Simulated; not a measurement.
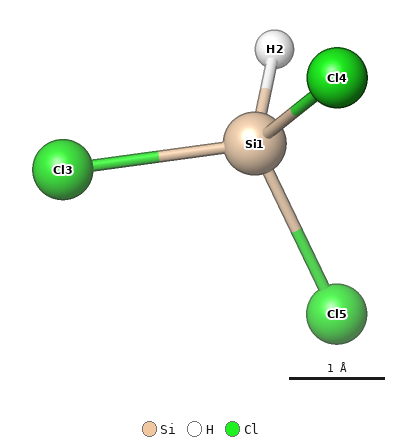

**Figure 1.** The starting structure (ball-and-stick view, seen at a tilt; atoms are numbered from 1 in the order of the input). Bond lengths as drawn: Cl–Si 2.06 Å and H–Si 1.49 Å.

**SiHCl3: nudged elastic band**

System: SiHCl3.
Method: RKS PBE/def2-SVP.

It belongs to a series of runs on one base structure; here: band between the two ends. Figures and captions count atoms from 1; the log counts them from 0 in places.

**Input**
```yaml
crystal:
  periodic: [false, false, false]
  atoms:
    - { symbol: Si, position_ang: [0.165004, 0.0, 0.24445] }
    - { symbol: H, position_ang: [-0.080983, 0.0, 1.71252] }
    - { symbol: Cl, position_ang: [2.194838, 0.0, -0.113882] }
    - { symbol: Cl, position_ang: [-0.679079, 1.682374, -0.595644] }
    - { symbol: Cl, position_ang: [-0.679079, -1.682374, -0.595644] }
basis:
  gaussian: { orbitals: def2-SVP }
hamiltonian:
  xc: pbe
neb:
  order_check: false
  images: 5
  f_tol: 0.05
  max_iterations: 60
  final_atoms:
    - { symbol: Si, position_ang: [-1.00351224, 0.0, 0.11216992] }
    - { symbol: H, position_ang: [1.65582635, 0.0, 2.11365] }
    - { symbol: Cl, position_ang: [2.01089442, 0.0, 0.86398251] }
    - { symbol: Cl, position_ang: [-0.87125377, 1.642373, -1.21900121] }
    - { symbol: Cl, position_ang: [-0.87125377, -1.642373, -1.21900121] }
  initial_path:
    images:
      - { positions_ang: [[0.165004, 0.0, 0.24445], [-0.080983, 0.0, 1.71252], [2.194838, 0.0, -0.113882], [-0.679079, 1.682374, -0.595644], [-0.679079, -1.682374, -0.595644]] }
      - { positions_ang: [[0.11013231, 0.0, 0.16278421], [0.16546364, 0.0, 1.64948577], [2.21767434, 0.0, 0.10894169], [-0.78628464, 1.70094933, -0.63470583], [-0.78628464, -1.70094933, -0.63470583]] }
      - { positions_ang: [[0.05526062, 0.0, 0.08111842], [0.41191028, 0.0, 1.58645154], [2.24051067, 0.0, 0.33176538], [-0.89349029, 1.71952467, -0.67376767], [-0.89349029, -1.71952467, -0.67376767]] }
      - { positions_ang: [[0.00038893, 0.0, -0.00054738], [0.65835692, 0.0, 1.52341732], [2.26334701, 0.0, 0.55458907], [-1.00069593, 1.7381, -0.7128295], [-1.00069593, -1.7381, -0.7128295]] }
      - { positions_ang: [[-0.33424479, 0.0, 0.03702505], [0.99084673, 0.0, 1.72016154], [2.17919615, 0.0, 0.65772021], [-0.95754854, 1.706191, -0.88155341], [-0.95754854, -1.706191, -0.88155341]] }
      - { positions_ang: [[-0.66887852, 0.0, 0.07459749], [1.32333654, 0.0, 1.91690577], [2.09504529, 0.0, 0.76085136], [-0.91440115, 1.674282, -1.05027731], [-0.91440115, -1.674282, -1.05027731]] }
      - { positions_ang: [[-1.00351224, 0.0, 0.11216992], [1.65582635, 0.0, 2.11365], [2.01089442, 0.0, 0.86398251], [-0.87125377, 1.642373, -1.21900121], [-0.87125377, -1.642373, -1.21900121]] }
```

Hardware: 1 thread of Intel Xeon @ 2.50GHz (Skylake/Cascade Lake), 32 GiB of memory available, shared host.

Launch command:
```bash
dft run input.yaml --threads 1 --pin off --max-ram 2048MiB --backend cpu --events-out ev --progress --plain --runs-dir out
```

**Log**
```
Engine: dft, x86_64-unknown-linux-gnu
Functional definition: PBE
  parameter kappa = 0.804
  parameter beta = 0.06672455060314922
  exchange = pbe_x(kappa = kappa, mu = beta*pi^2/3)
  correlation = pbe_c(beta = beta)
839 factors; their error is unknown
mean field evaluation 1: about -45431.5542 eV, gradient 1.4e1 eV
mean field evaluation 2: about -45431.6103 eV, gradient 1.4e1 eV
mean field evaluation 4: about -45432.1068 eV, gradient 4.8e-1 eV
mean field evaluation 8: about -45432.0431 eV, gradient 4.1e-3 eV
mean field -45432.04311949 eV, -1669.5967896963 hartree, gradient 2.4e-5 eV, S^2 0.000000; 0 other end points of the search recorded, 0 dependent functions left out
the calculation of the forces begins
reference -45432.04314507 eV, -1669.5967906364 hartree; 33, 33 occupied and 44, 44 virtual orbitals, 839 factors
839 factors; their error is unknown
mean field evaluation 16: about -45428.2548 eV, gradient 2.5e1 eV
mean field -45429.94395402 eV, -1669.5196467883 hartree, gradient 2.8e-5 eV, S^2 0.000000; 0 other end points of the search recorded, 0 dependent functions left out
[... from here on the field's lines of each further geometry are left out, up to the last ...]
NEB iter   1: max|band force component| = 3.411e0 eV/Å  barrier→ = 3.3603 eV  barrier← = 1.2611 eV  Δτ_max = 0.1941 Å  (181 SCF iters)
NEB iter   2: max|band force component| = 1.554e0 eV/Å  barrier→ = 2.7190 eV  barrier← = 0.6198 eV  Δτ_max = 0.2000 Å  (161 SCF iters)
NEB iter   3: max|band force component| = 1.283e0 eV/Å  barrier→ = 2.6533 eV  barrier← = 0.5541 eV  Δτ_max = 0.1920 Å  (150 SCF iters)
NEB iter   4: max|band force component| = 3.792e0 eV/Å  barrier→ = 2.6190 eV  barrier← = 0.5198 eV  Δτ_max = 0.0994 Å  (155 SCF iters)
NEB iter   5: max|band force component| = 9.087e-1 eV/Å  barrier→ = 2.4763 eV  barrier← = 0.3771 eV  Δτ_max = 0.1135 Å  (144 SCF iters)
NEB iter   6: max|band force component| = 5.787e-1 eV/Å  barrier→ = 2.3708 eV  barrier← = 0.2717 eV  CI = image 3  Δτ_max = 0.2000 Å  (141 SCF iters)
NEB iter   7: max|band force component| = 4.247e-1 eV/Å  barrier→ = 2.5406 eV  barrier← = 0.4414 eV  CI = image 3  Δτ_max = 0.0763 Å  (149 SCF iters)
NEB iter   8: max|band force component| = 2.813e-1 eV/Å  barrier→ = 2.5209 eV  barrier← = 0.4218 eV  CI = image 3  Δτ_max = 0.0379 Å  (140 SCF iters)
NEB iter   9: max|band force component| = 1.566e-1 eV/Å  barrier→ = 2.5207 eV  barrier← = 0.4215 eV  CI = image 3  Δτ_max = 0.0392 Å  (140 SCF iters)
the calculation of the forces begins
reference -45429.90555500 eV, -1669.5182356501 hartree; 33, 33 occupied and 44, 44 virtual orbitals, 839 factors
839 factors; their error is unknown
mean field -45429.52321767 eV, -1669.5041850127 hartree, gradient 1.4e-5 eV, S^2 0.000000; 1 other end points of the search recorded, 0 dependent functions left out
the calculation of the forces begins
reference -45429.52324424 eV, -1669.5041859891 hartree; 33, 33 occupied and 44, 44 virtual orbitals, 839 factors
NEB iter  10: max|band force component| = 4.061e-2 eV/Å  barrier→ = 2.5199 eV  barrier← = 0.4207 eV  CI = image 3  Δτ_max = 0.0000 Å  (278 SCF iters)
```

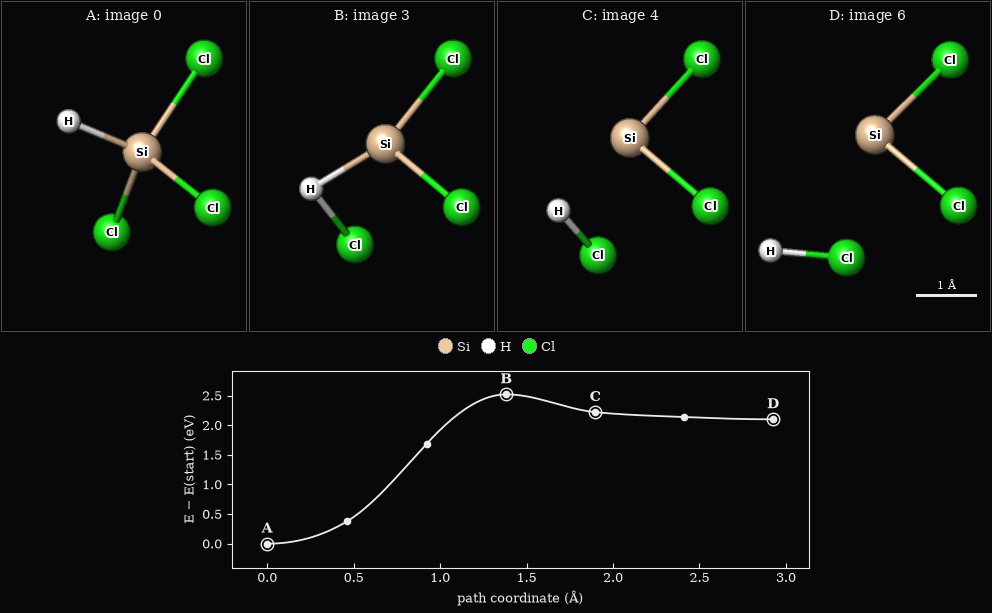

**Figure 2.** Images of the last band (counted from 0; ball-and-stick, seen at a tilt) above the energy along the path; the line is a cubic interpolation that uses the forces. The highest image is number 3, 2.520 eV above the start and 0.421 eV above the end (the climbing image); the end lies 2.099 eV above the start. The path is 2.93 Å long. The band converged in 10 iterations.

```
Total energy: -45429.52324424 eV, -1669.5041859891 hartree
Atom 0 at    -0.413999    -0.000000     0.363882 Å, force     0.003391     0.000000    -0.008864 eV/Å
Atom 1 at     0.845360     0.000000     1.417309 Å, force    -0.006255    -0.000000    -0.016074 eV/Å
Atom 2 at     2.143845    -0.000000     0.457240 Å, force    -0.004698     0.000000     0.004971 eV/Å
Atom 3 at    -0.827252     1.676469    -0.793316 Å, force     0.003781    -0.019117     0.009983 eV/Å
Atom 4 at    -0.827252    -1.676469    -0.793316 Å, force     0.003781     0.019117     0.009983 eV/Å
Dipole moment:    -0.220333    -0.000000     0.170664 e Å
this run last wrote the band of iteration 10 to [file]
```

**The last band as extended XYZ (Å, eV, eV/Å)**
```
5
Properties=species:S:1:pos:R:3:forces:R:3 image=0 energy=-45432.04312
Si    0.1650    0.0000    0.2445   -0.0009   0.0000   0.0060
H    -0.0810    0.0000    1.7125   -0.0003   0.0000   0.0005
Cl    2.1948    0.0000   -0.1139    0.0016   0.0000  -0.0021
Cl   -0.6791    1.6824   -0.5956   -0.0002   0.0010  -0.0022
Cl   -0.6791   -1.6824   -0.5956   -0.0002  -0.0010  -0.0022
5
Properties=species:S:1:pos:R:3:forces:R:3 image=1 energy=-45431.66719
Si    0.0755    0.0000    0.2279    0.8698   0.0000  -0.1867
H     0.2491    0.0000    1.6923   -1.2614   0.0000   0.4430
Cl    2.1566    0.0000    0.1138    0.1441   0.0000  -0.8129
Cl   -0.7802    1.6436   -0.6911    0.1237  -0.0717   0.2783
Cl   -0.7802   -1.6436   -0.6911    0.1237   0.0717   0.2783
5
Properties=species:S:1:pos:R:3:forces:R:3 image=2 energy=-45430.35724
Si   -0.1387    0.0000    0.2762    1.9549   0.0000  -0.6045
H     0.5760    0.0000    1.5808   -1.8244   0.0000   1.1377
Cl    2.1230    0.0000    0.2972   -0.1440   0.0000  -1.2143
Cl   -0.8198    1.6617   -0.7512    0.0068  -0.1084   0.3406
Cl   -0.8198   -1.6617   -0.7512    0.0068   0.1084   0.3406
5
Properties=species:S:1:pos:R:3:forces:R:3 image=3 energy=-45429.52322
Si   -0.4140    0.0000    0.3639    0.0034   0.0000  -0.0089
H     0.8454    0.0000    1.4173   -0.0063   0.0000  -0.0161
Cl    2.1438    0.0000    0.4572   -0.0047   0.0000   0.0050
Cl   -0.8273    1.6765   -0.7933    0.0038  -0.0191   0.0100
Cl   -0.8273   -1.6765   -0.7933    0.0038   0.0191   0.0100
5
Properties=species:S:1:pos:R:3:forces:R:3 image=4 energy=-45429.82281
Si   -0.7166    0.0000    0.3394   -0.2169   0.0000   0.0327
H     1.1052    0.0000    1.4533    0.1897   0.0000   0.0160
Cl    2.2322    0.0000    0.7371    0.1121   0.0000   0.1066
Cl   -0.8501    1.6589   -0.9390   -0.0425   0.0113  -0.0777
Cl   -0.8501   -1.6589   -0.9390   -0.0425  -0.0113  -0.0777
5
Properties=species:S:1:pos:R:3:forces:R:3 image=5 energy=-45429.90553
Si   -0.8662    0.0000    0.2152   -0.0337   0.0000  -0.0200
H     1.3496    0.0000    1.8151    0.0712   0.0000   0.0794
Cl    2.1978    0.0000    0.8286    0.0007   0.0000  -0.0040
Cl   -0.8803    1.6485   -1.1036   -0.0191  -0.0026  -0.0278
Cl   -0.8803   -1.6485   -1.1036   -0.0191   0.0026  -0.0278
5
Properties=species:S:1:pos:R:3:forces:R:3 image=6 energy=-45429.94395
Si   -1.0035    0.0000    0.1122   -0.0032   0.0000   0.0213
H     1.6558    0.0000    2.1136   -0.0044   0.0000  -0.0035
Cl    2.0109    0.0000    0.8640    0.0027   0.0000  -0.0006
Cl   -0.8713    1.6424   -1.2190    0.0025   0.0101  -0.0086
Cl   -0.8713   -1.6424   -1.2190    0.0025  -0.0101  -0.0086
```

**Results in brief**

| quantity | value |
| --- | --- |
| outcome | converged |
| highest image above the start | 2.520 eV |
| highest image above the end | 0.421 eV |
| wall time | 2.9 min |
| peak memory | 0.18 GiB |

Whether the highest image is a saddle point, and of what order, was not checked.
